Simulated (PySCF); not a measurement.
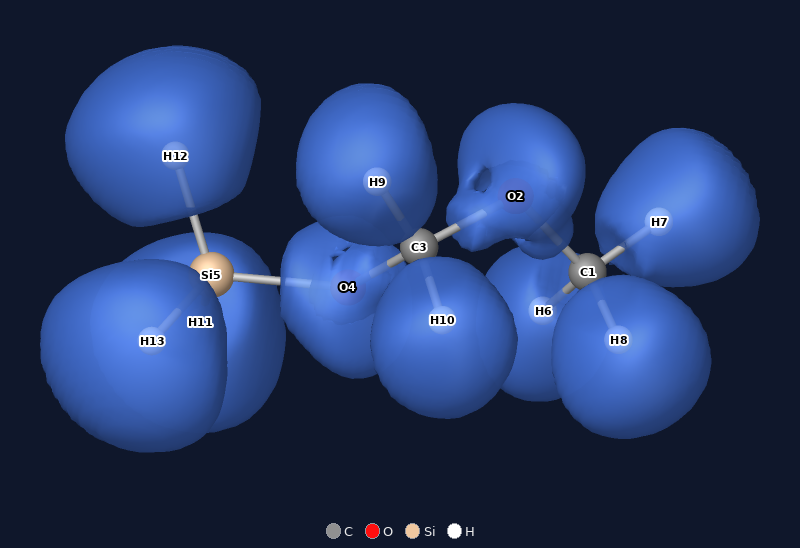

*C2H8O2Si (SMILES COCO[SiH3]). Isosurface of the electron localisation function at 0.75 (blue), seen from one side. Only the valence region is drawn (cores and ρ < 0.01 e/Å³ removed).*

Geometry: GFN2-xTB.

Theory: CAM-B3LYP/def2-SVPD, SCF density, gas phase (PySCF).

Input

```
{"job": {"kind": "uv", "xc": "CAM-B3LYP", "basis": "def2-SVPD", "nstates": 8, "ntriplets": 3}, "charge": 0, "multiplicity": 1}
C     -2.130019     0.225131    -0.528571
O     -1.124080    -0.687332    -0.925192
C     -0.127360    -0.856998     0.017469
O      0.591499     0.309322     0.220607
Si     2.192353     0.554337     0.302770
H     -1.708482     1.215697    -0.340638
H     -2.837907     0.274925    -1.352155
H     -2.635744    -0.129185     0.377380
H      0.510020    -1.660927    -0.367079
H     -0.555571    -1.166036     0.990372
H      2.205721     2.006882     0.333172
H      2.881731    -0.027311    -0.850414
H      2.733450    -0.058019     1.520805
```

Run with:

```sh
OMP_NUM_THREADS=1 python probes_run.py task.json out
```

Q: Describe the localisation domains.

A: At this value the surface marks out eight regions around hydrogen nuclei and two regions on O in which the atom's valence shell and bonds are merged.

Values along some short contacts:
C–O (1.38 Å): the ELF peaks at about 0.90 between the atoms; a polar covalent bond. Si–O (1.62 Å): the ELF peaks at about 0.85 between the atoms (a polar covalent bond).

The TDDFT CAM-B3LYP/def2-SVPD run behind this (13 atoms in its input) needed 49 s of wall time on one thread of Arm Neoverse N1, with a peak memory of 0.74 GiB. The host was shared, so the time is rough.
